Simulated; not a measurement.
# 1T-TiO2 monolayer in a perpendicular field

What dipole does a perpendicular field induce in the 1T-TiO2 monolayer, and does the gap follow? A positive field points along +c.

Main program and level: unnamed code; plane-wave DFT, RPBE-D3(BJ), built-in PAW, in the first sound run; inputs show where later runs differ.

## Step 1: Starting point

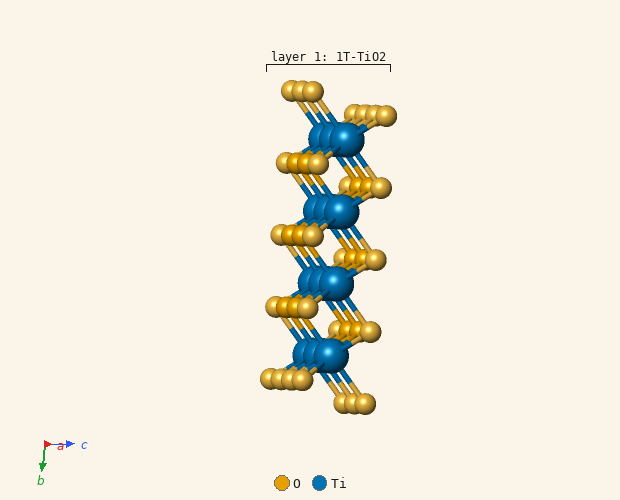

The cell as given, from the side, with the c axis across the page (oxygen orange, titanium blue). 2×3×1 cells are drawn. Some periodic images of atoms are drawn too.

The cell holds 3 atoms: 2 O and 1 Ti. Its edges and angles: a = 2.990 Å, b = 2.990 Å, c = 20.461 Å, α = 90.0°, β = 90.0°, γ = 120.0°. Vacuum lies along c.

## Step 2: Relaxation

The starting cell is a guess, so the in-plane lattice and the atoms are relaxed first, with the slab cut off from its images along the normal. The program lengthens the vector along the normal by itself, so c and the volume that it reports differ from the typed ones.

input.yaml reads:

```yaml
crystal:
  lattice:
    - [2.99, 0.0, 0.0]
    - [-1.495, 2.5894159573, 0.0]
    - [0.0, 0.0, 20.4611921231]
  atoms:
    - { symbol: O, position: [0.6666666667, 0.3333333333, 0.4398570692] }
    - { symbol: Ti, position: [0.0, 0.0, 0.5] }
    - { symbol: O, position: [0.3333333333, 0.6666666667, 0.5601429308] }
  periodic: [true, true, false]
kpoints:
  mp_grid: { grid: [12, 12, 1] }
hamiltonian:
  xc: rpbe
  dispersion: d3bj
scf:
  occupations: { method: fermi_dirac, width: 0.05 }
  convergence: { dr2_threshold: 1.0e-09 }
relax:
  f_tol: 0.004
  max_steps: 90
  cell: {}
output:
  write_potential: true
  write_density: true
  volumetric_format: npy
```

The run is started by

```console
dft run input.yaml --threads 2 --pin off --max-ram 3072MiB --backend cpu --events-out ev --progress --plain --runs-dir out
```

Numbers of over 12 decimals in the logs are rounded to 6 here.

The program printed:

```text
Warning: crystal.periodic: the lattice vector that does not repeat stood 0.000° off the slab's normal, 20.461 Å along it as the deck builds it. The run solves the slab on a vector along the normal, 28.722 Å long, with every atom where it was (on the deck's vector they left 18.00 Å outside them, and the widest stretch free of ions among them is 1.23 Å). A fractional position that the run reports is one of the run's ce [...]
Warning: relax.cell: scf.convergence.dr2_threshold = 1e-9 eV is looser than the 1.93197752933e-10 eV advised for a relaxation that steers and ends on the stress (1e-10 eV for each atom of the cell: 3, times the square of relax.cell.stress_2d_tol = 0.05 N/m over 12.5 Å (the atoms' height at the walk's start and 5 Å past either face), 4.012e-2 GPa, over a crystal's default 0.05). What an SCF threshold leaves in a stress goes as its square root, and in the free energy as the threshold itself, and one threshold admits the most on a small cell: [figures from the program's tests cut] Set scf.convergence.dr2_threshold to 1.93197752933e-10 eV or tighter. [rest of the remark cut]
crystal.periodic: the lattice vector that does not repeat stood 0.000° off the slab's normal, 20.461 Å along it as the deck builds it. The run solves the slab on a vector along the normal, 28.722 Å long, with every atom where it was (on the deck's vector they left 18.00 Å outside them, and the widest stretch free of ions among them is 1.23 Å). A fractional position that the run reports is one of the run's cell, which [...]
Engine: dft, x86_64-unknown-linux-gnu
Pseudopotentials: kind: paw
Pseudopotential: O, paw, valence charge 6, recommended cutoff 420 eV (normal), O.paw
Pseudopotential: Ti, paw, valence charge 12, recommended cutoff 420 eV (normal), Ti.paw
Functional definition: RPBE
  parameter kappa = 0.804
  parameter beta = 0.066725
  exchange = rpbe_x(kappa = kappa, mu = beta*pi^2/3)
  correlation = pbe_c(beta = beta)
Crystal: 3 atoms, lattice volume = 222.379 Å³
Basis set: ecut = 420 eV, 4199 PW (Γ), exchange–correlation on 40×40×384 points (8 copies of the dense FFT grid, shifted against one another)
Bands: 16, of which v1, the nominal top of the filled ones, is band 12 counted from 1 (11 counted from 0)
Symmetry: 12 space group operations
Space group: P-3m1 (ITA 164), of the structure as read, at distance tolerance 6.1e-5 Å
k-points: 19 of 144
Non-local potential: O, projectors of the file, l = 0: 2, l = 1: 2, l = 2: 1
Non-local potential: Ti, projectors of the file, l = 0: 3, l = 1: 2, l = 2: 3, l = 3: 1
PAW form: soft (Blöchl's): semilocal exchange-correlation on the pseudo side does not see the compensation charge
PAW frozen core: O, regenerated for the run's functional, and the local potential with it (the file was generated under x = pbe(κ = 0.804, μ = 0.219515), c = pbe(β = 0.066725))
PAW frozen core: Ti, regenerated for the run's functional, and the local potential with it (the file was generated under x = pbe(κ = 0.804, μ = 0.219515), c = pbe(β = 0.066725))
PAW one-centre angular grid: O, 110 points (default); XC on 64 Gauss nodes
PAW one-centre angular grid: Ti, 590 points (default); XC on 64 Gauss nodes
Initial density: superposition of atomic densities (neutral atoms: chi_scale 0, normalization atom), corrected by the library's trained network
Initial wavefunctions: pseudopotential atomic-orbital guess
Functional: x = rpbe, c = pbe(β = 0.066725)
SCF iter   1: F=—  HF=-3647.642883 eV  |F-HF|=—  |Δ(HF+E_count)|=         —  Δρ=2.02e-3  dr2=7.17e-3  ethr=1.77e-3  ⟨swp⟩=11.1  Hψ=2418  notcnv=0
preconditioner: auto → none  [insulator: Δε(μ)=1.707 eV  Ē_g=8.742 eV  σ=0.050 eV  W_gap=1.00  n_scr=16 (ndim 8)  ℏωp=10.0 eV  f_vac=0.810  D(μ)=0.00/eV (n_scr^D=0)  ε∞_Penn≈2.3]
SCF iter   2: F=—  HF=-3647.645007 eV  |F-HF|=—  |Δ(HF+E_count)|=   2.12e-3  Δρ=2.69e-3  dr2=2.38e-2  ethr=2.99e-5  ⟨swp⟩=3.2  Hψ=942  notcnv=0
SCF iter   3: F=—  HF=-3647.643334 eV  |F-HF|=—  |Δ(HF+E_count)|=   1.67e-3  Δρ=1.91e-3  dr2=8.69e-3  ethr=2.99e-5  ⟨swp⟩=2.9  Hψ=655  notcnv=0
SCF iter   4: F=—  HF=-3647.642687 eV  |F-HF|=—  |Δ(HF+E_count)|=   6.47e-4  Δρ=8.03e-4  dr2=1.42e-3  ethr=2.99e-5  ⟨swp⟩=2.1  Hψ=383  notcnv=0
SCF iter   5: F=—  HF=-3647.642767 eV  |F-HF|=—  |Δ(HF+E_count)|=   7.99e-5  Δρ=7.70e-5  dr2=9.05e-6  ethr=5.92e-6  ⟨swp⟩=2.6  Hψ=476  notcnv=0
SCF iter   6: F=—  HF=-3647.642767 eV  |F-HF|=—  |Δ(HF+E_count)|=   3.28e-8  Δρ=5.31e-5  dr2=3.85e-6  ethr=3.77e-8  ⟨swp⟩=3.6  Hψ=711  notcnv=0
SCF iter   7: F=—  HF=-3647.642766 eV  |F-HF|=—  |Δ(HF+E_count)|=   8.91e-7  Δρ=1.39e-5  dr2=2.01e-7  ethr=1.60e-8  ⟨swp⟩=3.1  Hψ=598  notcnv=0
SCF iter   8: F=—  HF=-3647.642831 eV  |F-HF|=—  |Δ(HF+E_count)|=   6.51e-5  Δρ=5.43e-6  dr2=2.63e-8  ethr=8.36e-10  ⟨swp⟩=3.2  Hψ=646  notcnv=0
SCF iter   9: F=—  HF=-3647.642831 eV  |F-HF|=—  |Δ(HF+E_count)|=   7.42e-9  Δρ=1.36e-6  dr2=3.07e-9  ethr=1.10e-10  ⟨swp⟩=2.9  Hψ=599  notcnv=0
SCF iter  10: F=-3647.642831 eV  HF=-3647.642831 eV  |F-HF|=8.64e-11  |Δ(HF+E_count)|=  1.68e-10  Δρ=3.17e-7  dr2=8.42e-11  ethr=4.17e-12  ⟨swp⟩=11.9  Hψ=2284  notcnv=0
SCF 1 converged in 10 iterations: F = -3647.642831 eV  dr2 = 8.42e-11
  greatest PAW one-centre occupation: 0.999 electrons in one spin orbital (limit 2), on the Ti atom at site 1 (counted from 0), in its partial waves of l = 0
relax step   1: F+E_penalty+E_count = -3647.64283108 eV  Δ(F+E_penalty+E_count) = +0.000e0 eV  max|allowed force component| = 4.120e0 eV/Å  Δτ_max = 0.0000 Å  P = -11.917 N/m  Ω = 222.379 Å³  fix = [c, alpha, beta]  reactions: c -0.000 N/m  (10 SCF iters, accepted)
Crystal: 3 atoms, lattice volume = 221.744 Å³
Initial density: handed on by an earlier stage of this run
Initial wavefunctions: those handed on with the density
iter 1 solved again at ethr=1.73e-3 eV; its pass at ethr=3.10e-3 eV (dr2=4.15e-1 eV) is discarded
SCF iter   1: F=—  HF=-3648.886414 eV  |F-HF|=—  |Δ(HF+E_count)|=         —  Δρ=1.46e-2  dr2=4.20e-1  ethr=1.73e-3  ⟨swp⟩=1.5  Hψ=2987  notcnv=0
preconditioner: auto → none  [insulator: Δε(μ)=2.777 eV  Ē_g=9.763 eV  σ=0.050 eV  W_gap=1.00  n_scr=16 (ndim 8)  ℏωp=10.0 eV  f_vac=0.822  D(μ)=0.00/eV (n_scr^D=0)  ε∞_Penn≈2.0]
SCF iter   2: F=—  HF=-3648.750504 eV  |F-HF|=—  |Δ(HF+E_count)|=   1.36e-1  Δρ=7.66e-3  dr2=1.35e-1  ethr=1.73e-3  ⟨swp⟩=2.9  Hψ=650  notcnv=0
SCF iter   3: F=—  HF=-3648.760475 eV  |F-HF|=—  |Δ(HF+E_count)|=   9.97e-3  Δρ=8.40e-3  dr2=1.74e-1  ethr=5.63e-4  ⟨swp⟩=3.4  Hψ=685  notcnv=0
[...]
preconditioner: auto → none  [insulator: Δε(μ)=3.067 eV  Ē_g=10.508 eV  σ=0.050 eV  W_gap=1.00  n_scr=16 (ndim 8)  ℏωp=10.3 eV  f_vac=0.823  D(μ)=0.00/eV (n_scr^D=0)  ε∞_Penn≈2.0]
SCF iter   2: F=—  HF=-3648.845386 eV  |F-HF|=—  |Δ(HF+E_count)|=   4.74e-2  Δρ=4.46e-3  dr2=3.89e-2  ethr=5.75e-4  ⟨swp⟩=2.8  Hψ=568  notcnv=0
SCF iter   3: F=—  HF=-3648.844655 eV  |F-HF|=—  |Δ(HF+E_count)|=   7.30e-4  Δρ=3.51e-3  dr2=3.02e-2  ethr=1.62e-4  ⟨swp⟩=3.1  Hψ=708  notcnv=0
SCF iter   4: F=—  HF=-3648.840094 eV  |F-HF|=—  |Δ(HF+E_count)|=   4.56e-3  Δρ=1.55e-3  dr2=5.70e-3  ethr=1.26e-4  ⟨swp⟩=2.2  Hψ=482  notcnv=0
SCF iter   5: F=—  HF=-3648.839510 eV  |F-HF|=—  |Δ(HF+E_count)|=   5.84e-4  Δρ=2.27e-4  dr2=3.77e-5  ethr=2.38e-5  ⟨swp⟩=2.5  Hψ=540  notcnv=0
SCF iter   6: F=—  HF=-3648.839461 eV  |F-HF|=—  |Δ(HF+E_count)|=   4.94e-5  Δρ=1.02e-4  dr2=1.06e-5  ethr=1.57e-7  ⟨swp⟩=3.7  Hψ=681  notcnv=0
SCF iter   7: F=—  HF=-3648.839463 eV  |F-HF|=—  |Δ(HF+E_count)|=   2.26e-6  Δρ=4.52e-5  dr2=2.66e-6  ethr=4.43e-8  ⟨swp⟩=3.2  Hψ=604  notcnv=0
SCF iter   8: F=—  HF=-3648.839527 eV  |F-HF|=—  |Δ(HF+E_count)|=   6.43e-5  Δρ=2.21e-5  dr2=7.74e-7  ethr=1.11e-8  ⟨swp⟩=2.6  Hψ=528  notcnv=0
SCF iter   9: F=—  HF=-3648.839527 eV  |F-HF|=—  |Δ(HF+E_count)|=   1.43e-7  Δρ=1.94e-6  dr2=5.70e-9  ethr=3.23e-9  ⟨swp⟩=3.0  Hψ=521  notcnv=0
SCF iter  10: F=-3648.839527 eV  HF=-3648.839527 eV  |F-HF|=3.70e-10  |Δ(HF+E_count)|=  1.16e-10  Δρ=5.26e-7  dr2=3.94e-10  ethr=4.17e-12  ⟨swp⟩=13.2  Hψ=2585  notcnv=0
SCF 3 converged in 10 iterations: F = -3648.839527 eV  dr2 = 3.94e-10
relax step   3: F+E_penalty+E_count = -3648.83952710 eV  Δ(F+E_penalty+E_count) = -1.076e-1 eV  max|allowed force component| = 6.769e-1 eV/Å  Δτ_max = 0.0619 Å  P = +3.358 N/m  Ω = 209.879 Å³  energy of the carried Pulay correction = +7.861e-3 eV  fix = [c, alpha, beta]  reactions: c +0.000 N/m  (10 SCF iters, accepted)
[...]
relax step   4: F+E_penalty+E_count = -3648.86219515 eV  Δ(F+E_penalty+E_count) = -2.267e-2 eV  max|allowed force component| = 6.456e-2 eV/Å  Δτ_max = 0.0247 Å  P = -0.439 N/m  Ω = 213.114 Å³  energy of the carried Pulay correction = +5.783e-3 eV  fix = [c, alpha, beta]  reactions: c -0.000 N/m  (8 SCF iters, accepted)
[...]
relax step   5: F+E_penalty+E_count = -3648.86283943 eV  Δ(F+E_penalty+E_count) = -6.443e-4 eV  max|allowed force component| = 4.547e-3 eV/Å  Δτ_max = 0.0020 Å  P = -0.011 N/m  Ω = 212.648 Å³  energy of the carried Pulay correction = +6.080e-3 eV  fix = [c, alpha, beta]  reactions: c -0.000 N/m  (6 SCF iters, accepted)
[...]
relax step   6: F+E_penalty+E_count = -3648.86286634 eV  Δ(F+E_penalty+E_count) = -2.692e-5 eV  max|allowed force component| = 2.326e-4 eV/Å  Δτ_max = 0.0003 Å  P = -0.001 N/m  Ω = 212.609 Å³  energy of the carried Pulay correction = +6.105e-3 eV  fix = [c, alpha, beta]  reactions: c -0.000 N/m  (5 SCF iters, accepted)
[...]
relax step   7: F+E_penalty+E_count = -3648.85859180 eV  Δ(F+E_penalty+E_count) = +4.275e-3 eV  max|allowed force component| = 2.639e-5 eV/Å  Δτ_max = 0.0000 Å  P = -0.146 N/m  Ω = 212.609 Å³  fix = [c, alpha, beta]  reactions: c -0.000 N/m  stress off target by 1.46e-1 N/m on what of the cell is left free  SCF on the basis re-selected at this cell (its energy is not comparable with the rows above)  (6 SCF iters)
[...]
relax step   8: F+E_penalty+E_count = -3648.85879438 eV  Δ(F+E_penalty+E_count) = -2.026e-4 eV  max|allowed force component| = 1.528e-5 eV/Å  Δτ_max = 0.0008 Å  P = -0.003 N/m  Ω = 212.345 Å³  energy of the carried Pulay correction = +1.596e-4 eV  fix = [c, alpha, beta]  reactions: c -0.000 N/m  (5 SCF iters, accepted)
iter 1 solved again at ethr=7.16e-8 eV; its pass at ethr=3.10e-3 eV (dr2=1.72e-5 eV) is discarded
SCF iter   1: F=—  HF=-3648.858602 eV  |F-HF|=—  |Δ(HF+E_count)|=         —  Δρ=5.08e-6  dr2=8.36e-9  ethr=7.16e-8  ⟨swp⟩=6.7  Hψ=4013  notcnv=0
preconditioner: auto → none  [insulator: Δε(μ)=2.941 eV  Ē_g=10.230 eV  σ=0.050 eV  W_gap=1.00  n_scr=16 (ndim 8)  ℏωp=10.2 eV  f_vac=0.823  D(μ)=0.00/eV (n_scr^D=0)  ε∞_Penn≈2.0]
SCF iter   2: F=—  HF=-3648.858610 eV  |F-HF|=—  |Δ(HF+E_count)|=   8.51e-6  Δρ=2.47e-6  dr2=4.47e-9  ethr=3.48e-11  ⟨swp⟩=4.8  Hψ=911  notcnv=0
SCF iter   3: F=—  HF=-3648.858610 eV  |F-HF|=—  |Δ(HF+E_count)|=   5.42e-9  Δρ=2.21e-6  dr2=9.04e-9  ethr=1.86e-11  ⟨swp⟩=3.3  Hψ=627  notcnv=0
SCF iter   4: F=-3648.858610 eV  HF=-3648.858610 eV  |F-HF|=3.46e-11  |Δ(HF+E_count)|=  4.09e-10  Δρ=5.20e-7  dr2=3.52e-10  ethr=4.17e-12  ⟨swp⟩=13.8  Hψ=2955  notcnv=0
SCF 9 converged in 4 iterations: F = -3648.858610 eV  dr2 = 3.52e-10
relax step   9: F+E_penalty+E_count = -3648.85861026 eV  Δ(F+E_penalty+E_count) = +1.841e-4 eV  max|allowed force component| = 1.014e-5 eV/Å  Δτ_max = 0.0000 Å  P = -0.006 N/m  Ω = 212.345 Å³  fix = [c, alpha, beta]  reactions: c -0.000 N/m  stress off target by 6.31e-3 N/m on what of the cell is left free  SCF on the basis re-selected at this cell (its energy is not comparable with the rows above)  (4 SCF iters)
basis re-selected at this cell: Δ(F+E_penalty+E_count) = +1.841e-4 eV, ΔP = -0.003 N/m vs the last step (what re-selecting the basis moved, of the pressure what is left beyond the Pulay correction that the steps carried, after the strain that the cell walked since its last selection, with what the two solves' SCF thresholds leave and, on support functions, any second-order correction that the steps lacked; it is no m [...]
SCF converged after 4 iterations
Free energy (F): -3648.858610 eV
Harris-Foulkes:  -3648.858610 eV  (|F-HF|=3.46e-11)
Internal energy: -3648.858610 eV  (E = F + TS)
E sigma→0 (E₀):  -3648.858610 eV
Fermi energy:    -6.854667 eV
--- Per-component energies (eV) ---
  E_band       = -598.864324
  E_kinetic    = 625.474966
  E_local      = -45271.981597  (includes V_loc(G=0)·N_el)
  E_nonlocal   = 95.694391
  E_hartree    = 22250.764691
  E_xc         = -247.889156
  E_vxc        = -313.078315  (∫ρ·V_xc dr)
  E_paw        = -1367.987740  (= ΣΔE_a)
  E_vpaw       = -236.508891  (= ΣTr[D̂ρ^β])
  E_aug_tail   = 0.005112  (compensation charges beyond the density's cutoff)
  E_ewald      = 20269.877107
  E_disp       = -2.722313  (pairwise vdW)
  E_core_change = -0.094072  (= ΣΔE_core)
  E_smearing   = -0.000000  (= −TS)
  E_closure    = -0.000000  (closes the sum)
  Σ components = -3648.858610   (vs F -3648.858610, Δ=0.00e0)
--- Forces (eV/Å), atoms counted from 1 ---
  atom   1  O     -0.00000000     0.00000000    -0.00001014
  atom   2  Ti     0.00000000     0.00000000     0.00000000
  atom   3  O      0.00000000    -0.00000000     0.00001014
  max |Σ_I F_I| component: 9.25e-18 eV/Å
--- 2D stress c σ (N/m, compression-positive) ---
       -0.006308       0.000000      -0.000000
        0.000000      -0.006308       0.000000
       -0.000000       0.000000      -0.000000
  P = ½ c Tr σ = -0.0063 N/m
--- Band table (eV; the first three rows and the last of 19) ---
  k-point 0: bands = [... 8 lower, -11.8261, -9.0008, -8.4316, -8.4316, -5.4289, -5.4289, -3.7551, -1.2816]
  k-point 1: bands = [... 8 lower, -11.7544, -8.8884, -8.7497, -8.5908, -5.3427, -5.2534, -3.7765, -1.5243]
  k-point 2: bands = [... 8 lower, -11.5650, -9.6504, -8.9332, -8.5113, -5.2076, -4.8733, -3.8402, -1.9371]
  k-point 18: bands = [... 8 lower, -11.0186, -9.8659, -9.8659, -9.4186, -5.0781, -4.1148, -4.1148, -1.6591]
--- Relaxed structure (7 steps of the walk, 7 accepted, 2 SCFs on fresh bases) ---
  F+E_penalty+E_count = -3648.85861026 eV   max|allowed force component| = 1.014e-5 eV/Å   (the final SCF, on the basis selected at the relaxed cell)
  cell:  # Å, volume = 212.3445 Å³
    - [2.921763, 0, 0]
    - [-1.460881, 2.530321, 0]
    - [0, 0, 28.722384]
  atoms:
    - { symbol: O, position: [0.666667, 0.333333, 0.321440] }
    - { symbol: Ti, position: [0, 0, 0.356189] }
    - { symbol: O, position: [0.333333, 0.666667, 0.390938] }
```

Wall time 17 s (2 threads of Intel Xeon 6975P-C (Granite Rapids), shared host); peak memory 0.51 GiB; 32 s of CPU time.

The steps of the relaxation:

```csv
step,energy less that of the first step (eV),largest force component (eV/Å),volume (Å³)
1,0.0000,4.1196,222.38
2,-1.0891,1.2116,221.74
3,-1.1967,0.6769,209.88
4,-1.2194,0.0646,213.11
5,-1.2200,0.0045,212.65
6,-1.2200,0.0002,212.61
7*,-1.2158,0.0000,212.61
8,-1.2160,0.0000,212.34
9*,-1.2158,0.0000,212.34
```

Relaxation steps marked * repeat the geometry before them on a plane-wave basis chosen anew for their cell, so energy and pressure can jump there.

The run keeps the 12 symmetry operations that it works with, so distortions that break them were not tested.

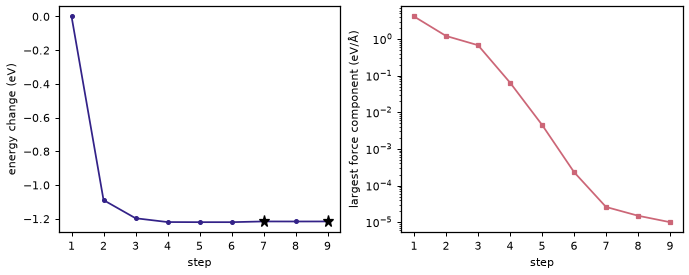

Energy and largest force along the relaxation. Stars mark steps on a basis chosen anew.

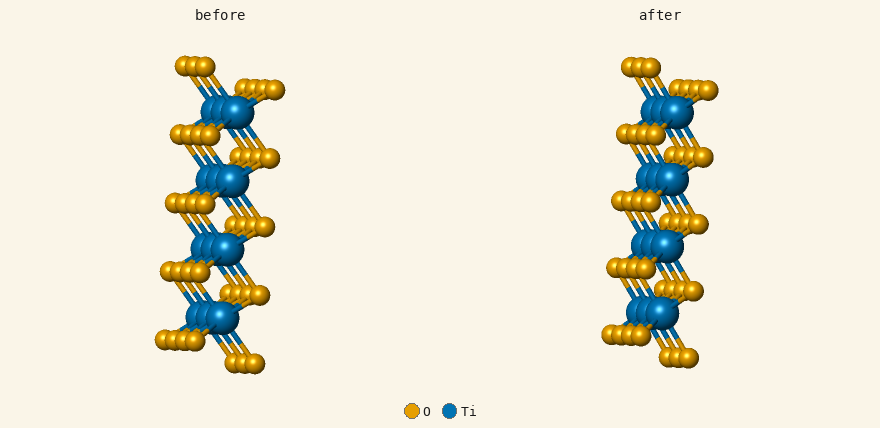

The structure before and after the relaxation, drawn at the same scale.

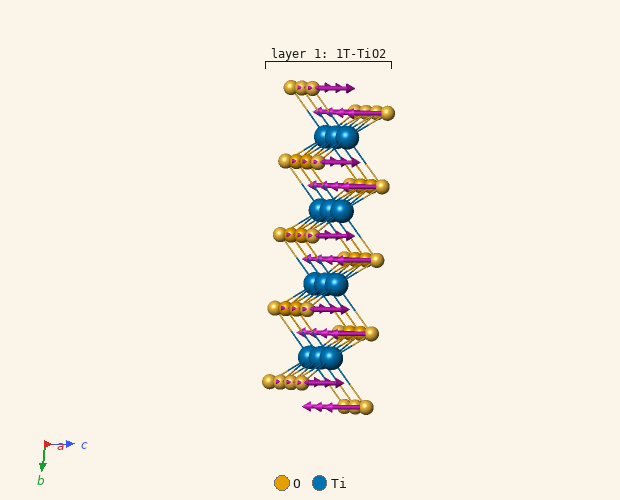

Displacements in the relaxation, exaggerated, measured against the changing cell; the longest in the cell stands for 0.23 Å. 2×3×1 cells are drawn. Some periodic images of atoms are drawn too.

```csv
cell as run,before,after,change
a (Å),2.990,2.922,-2.3 %
b (Å),2.990,2.922,-2.3 %
```

The atoms that moved most (Å, along periodic axes as changes of fractional coordinates times the final cell, across vacuum about the mean position):

```csv
atom,dx,dy,dz,length
O1,0.000,0.000,0.233,0.233
O3,0.000,0.000,-0.233,0.233
```

Final coordinates:

```xyz
3
Lattice="2.9218 0.0000 0.0000 -1.4609 2.5303 0.0000 0.0000 0.0000 28.7224" Properties=species:S:1:pos:R:3
O     1.4609    0.8434    9.2325
Ti    0.0000    0.0000   10.2306
O     0.0000    1.6869   11.2287
```

This step gave:

| Property | Result |
| --- | --- |
| gap on the k-mesh | 2.941 eV |

The lattice constant a goes from 2.990 to 2.922 Å.

[end of part 1 of 4]

[Logs are printed without paths, hosts, clocks, repeated set-up lines and the standing remarks that a program may print on its own settings, such as how far it seeks lower states.]

[Hosts, paths, dates, database ids (printed as entryN), source tags and the programs' standing remarks are cut or masked in the printed files.]

[Maps of the electrostatic potential energy from the program leave out the sawtooth potential of an applied field or a dipole correction, so their vacuum need not be flat; planar profiles and work functions include it.]
